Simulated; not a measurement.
# NaOs3: one candidate structure, part 2 of 3

Where does NaOs3 go from the start given, TiAl3 (D0_22) type (I4/mmm, No. 139)?

DFT PBE, scalar-relativistic, plane waves, PAW. The steps go on from the part before.

### 3 A loose first relaxation (candidate A)

Contents of input.yaml:

```yaml
crystal:
  lattice:
    - [-1.8961005092, 1.8961005092, 4.2354452932]
    - [1.8961005092, -1.8961005092, 4.2354452932]
    - [1.8961005092, 1.8961005092, -4.2354452932]
  atoms:
    - { symbol: Na, position: [0.0, 0.0, 0.0] }
    - { symbol: Os, position: [0.5, 0.5, 0.0] }
    - { symbol: Os, position: [0.25, 0.75, 0.5] }
    - { symbol: Os, position: [0.75, 0.25, 0.5] }
basis:
  ecutwfc: 420
kpoints:
  mp_grid: { grid: [6, 6, 6] }
hamiltonian:
  xc: pbe
scf:
  occupations: { method: gaussian, width: 0.1 }
  lower_state_search: "off"
output:
  forces: true
  stress: true
  eigenvalues: true
relax:
  adjacent_minimum: "off"
  f_tol: 0.04
  max_steps: 70
  cell: { stress_tol: 0.4 }
```

Started as:

```bash
> dft run input.yaml --threads 1 --pin off --max-ram 2560MiB --backend cpu --events-out ev --progress --plain --runs-dir out
```

The program printed:

```text
Warning: RAYON_NUM_THREADS=1 ignored (pool sized by the plan → 1); use --threads N
Engine: dft, aarch64-unknown-linux-gnu
Pseudopotentials: kind: paw
Pseudopotential: Na, paw, valence charge 9, recommended cutoff 420 eV (normal), Na.paw
Pseudopotential: Os, paw, valence charge 16, recommended cutoff 420 eV (normal), Os.paw
Functional definition: PBE
  parameter kappa = 0.804
  parameter beta = 0.06672455060314922
  exchange = pbe_x(kappa = kappa, mu = beta*pi^2/3)
  correlation = pbe_c(beta = beta)
Crystal: 4 atoms, lattice volume = 60.909 Å³
Basis set: ecut = 420 eV, 1203 PW (Γ), exchange–correlation on 72×72×72 points (8 copies of the dense FFT grid, shifted against one another)
Bands: 35, of which v1, the nominal top of the filled ones, is band 29 counted from 1 (28 counted from 0)
Symmetry: 16 space group operations
Space group: I4/mmm (ITA 139), of the structure as read, at distance tolerance 3.9e-5 Å
k-points: 30 of 216
Non-local potential: Na, projectors of the file, l = 0: 3, l = 1: 2, l = 2: 1
Non-local potential: Os, projectors of the file, l = 0: 3, l = 1: 2, l = 2: 2, l = 3: 1
PAW form: soft (Blöchl's): semilocal exchange-correlation on the pseudo side does not see the compensation charge
PAW one-centre angular grid: Na, 110 points (default); XC on 64 Gauss nodes
PAW one-centre angular grid: Os, 590 points (default); XC on 64 Gauss nodes
Initial density: superposition of atomic densities (neutral atoms: chi_scale 0, normalization atom), corrected by the library's trained network
Initial wavefunctions: pseudopotential atomic-orbital guess
Functional: x = pbe(κ = 0.804, μ = 0.2195149727645171), c = pbe(β = 0.06672455060314922)
SCF iter   1: F=—  HF=-35635.836436 eV  |F-HF|=—  |Δ(HF+E_count)|=         —  Δρ=2.70e-2  dr2=1.10e0  ethr=1.77e-3  ⟨swp⟩=4.7  Hψ=3395  notcnv=0
preconditioner: auto → Kerker (q_TF=auto, 2.698 Å⁻¹)  [metal: Δε(μ)=0.048 eV  Ē_g=9.157 eV  σ=0.100 eV  W_gap=0.26  n_scr=14 (ndim 8)  ℏωp=26.5 eV  f_vac=0.000  D(μ)=4.62/eV (n_scr^D=44)]
SCF iter   2: F=—  HF=-35635.784491 eV  |F-HF|=—  |Δ(HF+E_count)|=   5.19e-2  Δρ=1.21e-2  dr2=2.52e-1  ethr=1.77e-3  ⟨swp⟩=1.0  Hψ=1290  notcnv=0
SCF iter   3: F=—  HF=-35635.769166 eV  |F-HF|=—  |Δ(HF+E_count)|=   1.53e-2  Δρ=2.39e-3  dr2=1.94e-3  ethr=4.41e-4  ⟨swp⟩=1.0  Hψ=1016  notcnv=0
SCF iter   4: F=—  HF=-35635.768929 eV  |F-HF|=—  |Δ(HF+E_count)|=   2.37e-4  Δρ=5.03e-4  dr2=2.76e-4  ethr=3.40e-6  ⟨swp⟩=2.2  Hψ=1467  notcnv=0
SCF iter   5: F=—  HF=-35635.768904 eV  |F-HF|=—  |Δ(HF+E_count)|=   2.55e-5  Δρ=1.55e-4  dr2=1.51e-5  ethr=4.84e-7  ⟨swp⟩=1.8  Hψ=1070  notcnv=0
SCF iter   6: F=—  HF=-35635.768902 eV  |F-HF|=—  |Δ(HF+E_count)|=   1.81e-6  Δρ=6.38e-5  dr2=3.46e-6  ethr=2.65e-8  ⟨swp⟩=2.1  Hψ=1482  notcnv=0
SCF iter   7: F=—  HF=-35635.768902 eV  |F-HF|=—  |Δ(HF+E_count)|=   4.37e-7  Δρ=1.66e-5  dr2=1.91e-7  ethr=6.07e-9  ⟨swp⟩=2.0  Hψ=1413  notcnv=0
SCF iter   8: F=-35635.768902 eV  HF=-35635.768902 eV  |F-HF|=2.02e-9  |Δ(HF+E_count)|=   1.88e-8  Δρ=3.61e-6  dr2=6.87e-9  ethr=1.75e-10  ⟨swp⟩=7.0  Hψ=3375  notcnv=0
SCF 1 converged in 8 iterations: F = -35635.768902 eV  dr2 = 6.87e-9
relax step   1: F+E_penalty+E_count = -35635.76890152 eV  Δ(F+E_penalty+E_count) = +0.000e0 eV  max|allowed force component| = 4.337e-19 eV/Å  Δτ_max = 0.0000 Å  P = -5.405 GPa  Ω = 60.909 Å³  (8 SCF iters, dr2 threshold 1.00e-7 eV, accepted)
Crystal: 4 atoms, lattice volume = 58.025 Å³
Basis set: ecut = 420 eV, 1153 PW (Γ), exchange–correlation on 72×72×72 points (8 copies of the dense FFT grid, shifted against one another)
Initial density: handed on by an earlier stage of this run
Initial wavefunctions: those handed on with the density
iter 1 solved again at ethr=5.00e-4 eV; its pass at ethr=3.10e-3 eV (dr2=2.85e-1 eV) is discarded
SCF iter   1: F=—  HF=-35635.911330 eV  |F-HF|=—  |Δ(HF+E_count)|=         —  Δρ=1.69e-2  dr2=2.82e-1  ethr=5.00e-4  ⟨swp⟩=1.0  Hψ=4800  notcnv=0
preconditioner: auto → Kerker (q_TF=auto, 2.720 Å⁻¹)  [metal: Δε(μ)=0.033 eV  Ē_g=9.470 eV  σ=0.100 eV  W_gap=0.18  n_scr=14 (ndim 8)  ℏωp=27.1 eV  f_vac=0.000  D(μ)=5.91/eV (n_scr^D=76)]
SCF iter   2: F=—  HF=-35635.897420 eV  |F-HF|=—  |Δ(HF+E_count)|=   1.39e-2  Δρ=8.17e-3  dr2=7.35e-2  ethr=4.95e-4  ⟨swp⟩=1.0  Hψ=1050  notcnv=0
SCF iter   3: F=—  HF=-35635.892590 eV  |F-HF|=—  |Δ(HF+E_count)|=   4.83e-3  Δρ=1.22e-3  dr2=1.27e-3  ethr=1.29e-4  ⟨swp⟩=1.0  Hψ=1050  notcnv=0
SCF iter   4: F=—  HF=-35635.892563 eV  |F-HF|=—  |Δ(HF+E_count)|=   2.71e-5  Δρ=2.87e-4  dr2=5.31e-5  ethr=2.23e-6  ⟨swp⟩=1.9  Hψ=1113  notcnv=0
SCF iter   5: F=—  HF=-35635.892549 eV  |F-HF|=—  |Δ(HF+E_count)|=   1.42e-5  Δρ=8.76e-5  dr2=6.74e-6  ethr=9.31e-8  ⟨swp⟩=2.1  Hψ=1476  notcnv=0
SCF iter   6: F=—  HF=-35635.892547 eV  |F-HF|=—  |Δ(HF+E_count)|=   2.51e-6  Δρ=3.86e-5  dr2=8.95e-7  ethr=1.18e-8  ⟨swp⟩=2.0  Hψ=1780  notcnv=0
SCF iter   7: F=-35635.892546 eV  HF=-35635.892546 eV  |F-HF|=8.15e-9  |Δ(HF+E_count)|=   4.75e-7  Δρ=9.16e-6  dr2=3.29e-8  ethr=7.02e-10  ⟨swp⟩=5.0  Hψ=4070  notcnv=0
SCF 2 converged in 7 iterations: F = -35635.892546 eV  dr2 = 3.29e-8
relax step   2: F+E_penalty+E_count = -35635.89254606 eV  Δ(F+E_penalty+E_count) = -1.236e-1 eV  max|allowed force component| = 1.626e-19 eV/Å  Δτ_max = 0.0000 Å  P = +5.416 GPa  Ω = 58.025 Å³  energy of the carried Pulay correction = +1.018e-3 eV  (7 SCF iters, dr2 threshold 4.00e-7 eV, accepted)
Crystal: 4 atoms, lattice volume = 58.705 Å³
Basis set: ecut = 420 eV, 1145 PW (Γ), exchange–correlation on 72×72×72 points (8 copies of the dense FFT grid, shifted against one another)
iter 1 solved again at ethr=5.05e-4 eV; its pass at ethr=3.10e-3 eV (dr2=2.88e-1 eV) is discarded
SCF iter   1: F=—  HF=-35635.992161 eV  |F-HF|=—  |Δ(HF+E_count)|=         —  Δρ=1.60e-2  dr2=2.85e-1  ethr=5.05e-4  ⟨swp⟩=1.0  Hψ=4734  notcnv=0
preconditioner: auto → Kerker (q_TF=auto, 2.715 Å⁻¹)  [metal: Δε(μ)=0.031 eV  Ē_g=9.380 eV  σ=0.100 eV  W_gap=0.17  n_scr=14 (ndim 8)  ℏωp=27.0 eV  f_vac=0.000  D(μ)=5.45/eV (n_scr^D=68)]
SCF iter   2: F=—  HF=-35635.976885 eV  |F-HF|=—  |Δ(HF+E_count)|=   1.53e-2  Δρ=7.90e-3  dr2=7.66e-2  ethr=5.01e-4  ⟨swp⟩=1.0  Hψ=1050  notcnv=0
SCF iter   3: F=—  HF=-35635.971469 eV  |F-HF|=—  |Δ(HF+E_count)|=   5.42e-3  Δρ=9.25e-4  dr2=4.42e-4  ethr=1.34e-4  ⟨swp⟩=1.0  Hψ=1050  notcnv=0
SCF iter   4: F=—  HF=-35635.971504 eV  |F-HF|=—  |Δ(HF+E_count)|=   3.50e-5  Δρ=1.34e-4  dr2=7.24e-6  ethr=7.76e-7  ⟨swp⟩=2.0  Hψ=1202  notcnv=0
SCF iter   5: F=—  HF=-35635.971510 eV  |F-HF|=—  |Δ(HF+E_count)|=   6.49e-6  Δρ=3.83e-5  dr2=1.51e-6  ethr=1.27e-8  ⟨swp⟩=2.1  Hψ=1761  notcnv=0
SCF iter   6: F=-35635.971509 eV  HF=-35635.971510 eV  |F-HF|=1.67e-7  |Δ(HF+E_count)|=   5.01e-7  Δρ=1.80e-5  dr2=2.43e-7  ethr=7.02e-10  ⟨swp⟩=5.0  Hψ=4169  notcnv=0
SCF 3 converged in 6 iterations: F = -35635.971509 eV  dr2 = 2.43e-7
relax step   3: F+E_penalty+E_count = -35635.97150945 eV  Δ(F+E_penalty+E_count) = -7.896e-2 eV  max|allowed force component| = 8.674e-19 eV/Å  Δτ_max = 0.0000 Å  P = +2.402 GPa  Ω = 58.705 Å³  energy of the carried Pulay correction = +7.911e-4 eV  (6 SCF iters, dr2 threshold 4.00e-7 eV, accepted)
[... from here on, the SCF cycles and remarks between the steps are left out ...]
relax step   4: F+E_penalty+E_count = -35636.02597876 eV  Δ(F+E_penalty+E_count) = -5.447e-2 eV  max|allowed force component| = 8.674e-18 eV/Å  Δτ_max = 0.0000 Å  P = +1.249 GPa  Ω = 58.994 Å³  energy of the carried Pulay correction = +7.157e-4 eV  (7 SCF iters, dr2 threshold 4.00e-7 eV, accepted)
relax step   5: F+E_penalty+E_count = -35636.02921491 eV  Δ(F+E_penalty+E_count) = -3.236e-3 eV  max|allowed force component| = 2.602e-18 eV/Å  Δτ_max = 0.0000 Å  P = +0.110 GPa  Ω = 59.274 Å³  energy of the carried Pulay correction = +6.222e-4 eV  (6 SCF iters, dr2 threshold 4.00e-7 eV, accepted)
relax step   6: F+E_penalty+E_count = -35636.03239582 eV  Δ(F+E_penalty+E_count) = -3.181e-3 eV  max|allowed force component| = 2.082e-17 eV/Å  Δτ_max = 0.0000 Å  P = -0.373 GPa  Ω = 59.389 Å³  energy of the carried Pulay correction = +5.905e-4 eV  (8 SCF iters, accepted)
relax step   7: F+E_penalty+E_count = -35636.04987524 eV  Δ(F+E_penalty+E_count) = -1.748e-2 eV  max|allowed force component| = 6.939e-18 eV/Å  Δτ_max = 0.0000 Å  P = -0.268 GPa  Ω = 59.232 Å³  energy of the carried Pulay correction = +6.706e-4 eV  (6 SCF iters, dr2 threshold 4.00e-7 eV, accepted)
relax step   8: F+E_penalty+E_count = -35636.14955546 eV  Δ(F+E_penalty+E_count) = -9.968e-2 eV  max|allowed force component| = 1.214e-17 eV/Å  Δτ_max = 0.0000 Å  P = +0.183 GPa  Ω = 58.720 Å³  energy of the carried Pulay correction = +8.742e-4 eV  (6 SCF iters, dr2 threshold 4.00e-7 eV, accepted)
relax step   9: F+E_penalty+E_count = -35636.15838677 eV  Δ(F+E_penalty+E_count) = -8.831e-3 eV  max|allowed force component| = 1.041e-17 eV/Å  Δτ_max = 0.0000 Å  P = +3.086 GPa  Ω = 57.745 Å³  energy of the carried Pulay correction = +1.243e-3 eV  (6 SCF iters, dr2 threshold 4.00e-7 eV, accepted)
relax step  10: F+E_penalty+E_count = -35636.18925637 eV  Δ(F+E_penalty+E_count) = -3.087e-2 eV  max|allowed force component| = 3.816e-17 eV/Å  Δτ_max = 0.0000 Å  P = -3.022 GPa  Ω = 59.253 Å³  energy of the carried Pulay correction = +7.008e-4 eV  (6 SCF iters, dr2 threshold 4.00e-7 eV, accepted)
relax step  11: F+E_penalty+E_count = -35636.19736320 eV  Δ(F+E_penalty+E_count) = -8.107e-3 eV  max|allowed force component| = 3.123e-17 eV/Å  Δτ_max = 0.0000 Å  P = +0.428 GPa  Ω = 58.426 Å³  energy of the carried Pulay correction = +9.916e-4 eV  (6 SCF iters, dr2 threshold 4.00e-7 eV, accepted)
relax step  12: F+E_penalty+E_count = -35636.19745419 eV  Δ(F+E_penalty+E_count) = -9.099e-5 eV  max|allowed force component| = 1.214e-17 eV/Å  Δτ_max = 0.0000 Å  P = -0.048 GPa  Ω = 58.530 Å³  energy of the carried Pulay correction = +9.550e-4 eV  (6 SCF iters, dr2 threshold 4.00e-7 eV, accepted)
relax step  13: F+E_penalty+E_count = -35636.23509248 eV  Δ(F+E_penalty+E_count) = -3.764e-2 eV  max|allowed force component| = 1.214e-17 eV/Å  Δτ_max = 0.0000 Å  P = +1.314 GPa  Ω = 58.530 Å³  stress off target by 1.95e0 GPa  SCF on the basis re-selected at this cell (its energy is not comparable with the rows above)  (6 SCF iters)
relax step  14: F+E_penalty+E_count = -35636.23913665 eV  Δ(F+E_penalty+E_count) = -4.044e-3 eV  max|allowed force component| = 1.735e-18 eV/Å  Δτ_max = 0.0000 Å  P = +0.044 GPa  Ω = 58.833 Å³  energy of the carried Pulay correction = -1.114e-4 eV  (6 SCF iters, dr2 threshold 4.00e-7 eV, accepted)
iter 1 solved again at ethr=4.42e-8 eV; its pass at ethr=3.10e-3 eV (dr2=2.52e-5 eV) is discarded
SCF iter   1: F=—  HF=-35636.239183 eV  |F-HF|=—  |Δ(HF+E_count)|=         —  Δρ=6.64e-5  dr2=9.68e-8  ethr=4.42e-8  ⟨swp⟩=3.0  Hψ=6112  notcnv=0
preconditioner: auto → Kerker (q_TF=auto, 2.714 Å⁻¹)  [metal: Δε(μ)=0.065 eV  Ē_g=9.423 eV  σ=0.100 eV  W_gap=0.35  n_scr=14 (ndim 8)  ℏωp=27.0 eV  f_vac=0.000  D(μ)=2.82/eV (n_scr^D=26)]
SCF iter   2: F=—  HF=-35636.239241 eV  |F-HF|=—  |Δ(HF+E_count)|=   5.78e-5  Δρ=3.38e-5  dr2=2.67e-8  ethr=1.70e-10  ⟨swp⟩=2.0  Hψ=1825  notcnv=0
iter 3 did not close the SCF: its close was put off for the readings that it lacked (scf_convergence_deferred on its scf_iter line)
SCF iter   3: F=-35636.239243 eV  HF=-35636.239243 eV  |F-HF|=1.01e-8  |Δ(HF+E_count)|=   1.78e-6  Δρ=3.27e-6  dr2=1.16e-9  ethr=4.69e-11  ⟨swp⟩=3.0  Hψ=1988  notcnv=0
iter 4 did not close the SCF: its close was put off for the readings that it lacked (scf_convergence_deferred on its scf_iter line)
SCF iter   4: F=-35636.239243 eV  HF=-35636.239243 eV  |F-HF|=1.02e-10  |Δ(HF+E_count)|=   1.04e-8  Δρ=6.95e-7  dr2=3.06e-10  ethr=2.04e-12  ⟨swp⟩=2.0  Hψ=1440  notcnv=0
iter 5 did not close the SCF: its close was put off for the readings that it lacked (scf_convergence_deferred on its scf_iter line)
SCF iter   5: F=-35636.239243 eV  HF=-35636.239243 eV  |F-HF|=5.09e-11  |Δ(HF+E_count)|=    0.00e0  Δρ=2.30e-7  dr2=6.11e-11  ethr=1.00e-12  ⟨swp⟩=1.0  Hψ=1051  notcnv=0
SCF iter   6: F=-35636.239243 eV  HF=-35636.239243 eV  |F-HF|=7.28e-12  |Δ(HF+E_count)|=  1.46e-11  Δρ=8.83e-8  dr2=4.73e-12  ethr=1.00e-12  ⟨swp⟩=2.0  Hψ=2690  notcnv=0
SCF 15 converged in 6 iterations: F = -35636.239243 eV  dr2 = 4.73e-12
relax step  15: F+E_penalty+E_count = -35636.23924268 eV  Δ(F+E_penalty+E_count) = -1.060e-4 eV  max|allowed force component| = 6.939e-18 eV/Å  Δτ_max = 0.0000 Å  P = +0.041 GPa  Ω = 58.833 Å³  stress off target by 1.01e-1 GPa  SCF on the basis re-selected at this cell (its energy is not comparable with the rows above)  (6 SCF iters)
basis re-selected at this cell: Δ(F+E_penalty+E_count) = -1.060e-4 eV, ΔP = -0.003 GPa vs the last step (what re-selecting the basis moved, of the pressure what is left beyond the Pulay correction that the steps carried, after the strain that the cell walked since its last selection, with what the two solves' SCF thresholds leave and, on support functions, any second-order correction that the steps lacked; it is no measure of the basis error at this ecutwfc). This SCF's stress stands 1.01e-1 GPa from its target on what of the cell is left free (relax.cell.stress_tol is 4.00e-1 GPa) and its largest allowed force component is 6.94e-18 eV/Å (relax.f_tol is 4.00e-2 eV/Å): within both
SCF converged after 6 iterations
Free energy (F): -35636.239243 eV
Harris-Foulkes:  -35636.239243 eV  (|F-HF|=7.28e-12)
Internal energy: -35636.225153 eV  (E = F + TS)
E sigma→0 (E₀):  -35636.232198 eV
Entropy (-TS):   -0.014089 eV (-3.522 meV/atom)
Fermi energy:    19.941240 eV
--- Per-component energies (eV) ---
  E_band       = -531.645209
  E_kinetic    = 1804.702197
  E_local      = -3848.287435  (includes V_loc(G=0)·N_el)
  E_nonlocal   = 110.929950
  E_hartree    = 1483.217287
  E_xc         = -836.970319
  E_vxc        = -899.323494  (∫ρ·V_xc dr)
  E_paw        = -27297.478193  (= ΣΔE_a)
  E_vpaw       = -666.100760  (= ΣTr[D̂ρ^β])
  E_aug_tail   = -0.000220  (compensation charges beyond the density's cutoff)
  E_ewald      = -7052.338420
  E_smearing   = -0.014089  (= −TS)
  E_closure    = 0.000000  (closes the sum)
  Σ components = -35636.239243   (vs F -35636.239243, Δ=0.00e0)
--- Forces (eV/Å), atoms counted from 1 ---
  atom   1  Na    -0.00000000     0.00000000    -0.00000000
  atom   2  Os     0.00000000     0.00000000     0.00000000
  atom   3  Os     0.00000000     0.00000000     0.00000000
  atom   4  Os    -0.00000000    -0.00000000     0.00000000
  max |Σ_I F_I| component: 1.58e-30 eV/Å
--- Stress (GPa, compression-positive) ---
        0.100597      -0.000000       0.000000
       -0.000000       0.100597       0.000000
        0.000000      -0.000000      -0.077666
  P = ⅓ Tr σ = 0.0412 GPa (0.412 kbar)
--- Band table (eV; the first three rows and the last of 30) ---
  k-point 0: bands = ["-67.0132", "-66.1120", "-66.0997", "-31.1986", "-26.4385", "-26.4377", "-26.4377", "-25.6138", "-25.6138", "-25.6137", "-25.4348", "-25.4333", "-25.4333", "-3.1970", "-3.1969", "-3.1969", "10.8066", "14.3847", "14.3879", "16.1768", "16.1828", "16.1828", "16.2243", "16.2243", "16.2271", "20.2631", "20.2716", "20.3220", "20.3220", "20.3235", "21.1464", "21.1566", "26.6555", "28.1102", "28.1102"]
  k-point 1: bands = ["-67.0124", "-66.1116", "-66.1010", "-31.1993", "-26.4541", "-26.4534", "-26.4264", "-25.5948", "-25.5946", "-25.5775", "-25.4823", "-25.4376", "-25.4361", "-3.2028", "-3.1955", "-3.1953", "11.3938", "14.6385", "14.6747", "15.7066", "15.7618", "15.7655", "15.8086", "17.1133", "17.1186", "19.5130", "19.7712", "19.8391", "19.8422", "20.4213", "21.1201", "21.1538", "26.0134", "26.0208", "26.2664"]
  k-point 2: bands = ["-67.0108", "-66.1107", "-66.1037", "-31.2006", "-26.4843", "-26.4838", "-26.3998", "-25.5840", "-25.5477", "-25.5471", "-25.5043", "-25.4533", "-25.4519", "-3.2098", "-3.1924", "-3.1922", "12.8866", "14.5100", "14.5913", "15.4837", "15.6302", "15.6720", "15.6750", "18.2125", "18.2211", "18.5605", "19.3075", "19.3656", "19.3687", "20.5595", "20.7577", "21.0662", "23.3770", "23.4051", "23.4096"]
  k-point 29: bands = ["-67.0101", "-66.1103", "-66.1049", "-31.2013", "-26.4983", "-26.4983", "-26.3843", "-25.6374", "-25.5031", "-25.5031", "-25.4810", "-25.4810", "-25.4691", "-3.2110", "-3.1907", "-3.1907", "13.9299", "14.0217", "14.3908", "15.4808", "15.6897", "15.6897", "16.2933", "17.5530", "18.2223", "18.2223", "19.7618", "19.8997", "20.7862", "20.7862", "21.0479", "21.1938", "21.2079", "21.2079", "21.7784"]
--- Relaxed structure (13 steps of the walk, 13 accepted, 2 SCFs on fresh bases) ---
  F+E_penalty+E_count = -35636.23924268 eV   max|allowed force component| = 6.939e-18 eV/Å   (the final SCF, on the basis selected at the relaxed cell)
  cell:  # Å, volume = 58.8327 Å³
    - [-2.1819623061078848, 2.1819623061078848, 3.089330746056879]
    - [2.1819623061078848, -2.1819623061078848, 3.089330746056879]
    - [2.1819623061078848, 2.1819623061078848, -3.089330746056879]
  atoms:
    - { symbol: Na, position: [-7.888837567541734e-36, -3.0529543312693664e-35, -3.910667355980788e-35] }
    - { symbol: Os, position: [0.5, 0.5, -5.572984975718613e-35] }
    - { symbol: Os, position: [0.25, 0.75, 0.5] }
    - { symbol: Os, position: [0.75, 0.25, 0.5] }
```

Run time: 54 s. Hardware: 1 thread of Arm Neoverse V1, shared host; peak memory 0.37 GiB.

Relaxation path:

| step | E - E(step 1) (eV/cell) | largest force component (eV/Å) | pressure (GPa) | volume (Å³) |
| --- | --- | --- | --- | --- |
| 1 | 0.0000 | 0.0000 | -5.41 | 60.91 |
| 2 | -0.1236 | 0.0000 | 5.42 | 58.02 |
| 3 | -0.2026 | 0.0000 | 2.40 | 58.70 |
| 4 | -0.2571 | 0.0000 | 1.25 | 58.99 |
| 5 | -0.2603 | 0.0000 | 0.11 | 59.27 |
| 6 | -0.2635 | 0.0000 | -0.37 | 59.39 |
| 7 | -0.2810 | 0.0000 | -0.27 | 59.23 |
| 8 | -0.3807 | 0.0000 | 0.18 | 58.72 |
| 9 | -0.3895 | 0.0000 | 3.09 | 57.75 |
| 10 | -0.4204 | 0.0000 | -3.02 | 59.25 |
| 11 | -0.4285 | 0.0000 | 0.43 | 58.43 |
| 12 | -0.4286 | 0.0000 | -0.05 | 58.53 |
| 13 | -0.4662 | 0.0000 | 1.31 | 58.53 |
| 14 | -0.4702 | 0.0000 | 0.04 | 58.83 |
| 15 | -0.4703 | 0.0000 | 0.04 | 58.83 |

Step 1 is the start. Steps 13, 15 each repeat the geometry before them on a plane-wave basis chosen anew, so the energy can jump there without any move.

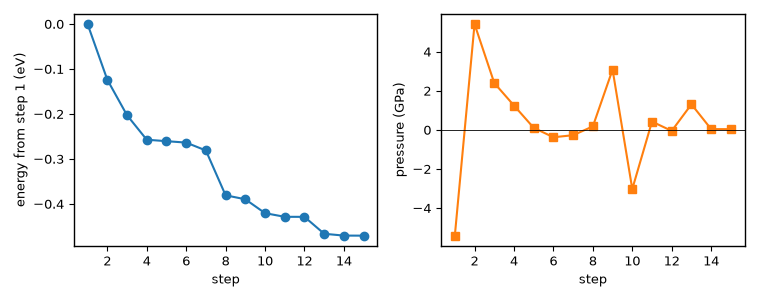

Energy and pressure along the relaxation.

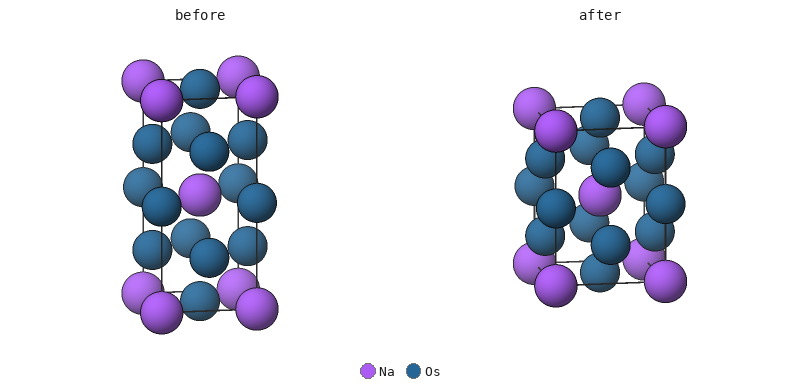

The structure before (left) and after (right) the relaxation, drawn at the same scale.

Lengths and angles in the start's conventional setting:

|  | before | after | change |
| --- | --- | --- | --- |
| a (Å) | 3.792 | 4.364 | +15.1 % |
| b (Å) | 3.792 | 4.364 | +15.1 % |
| c (Å) | 8.471 | 6.179 | -27.1 % |
| volume (Å³/atom) | 15.23 | 14.71 | -3.4 % |
| shortest distance (Å) | 2.681 | 2.673 | -0.3 % |
| space group (0.01 Å) | I4/mmm | Fm-3m | changed |

The run keeps the 16 symmetry operations of the start, so it could not have lowered the symmetry.

(Continued in part 3 of 3.)
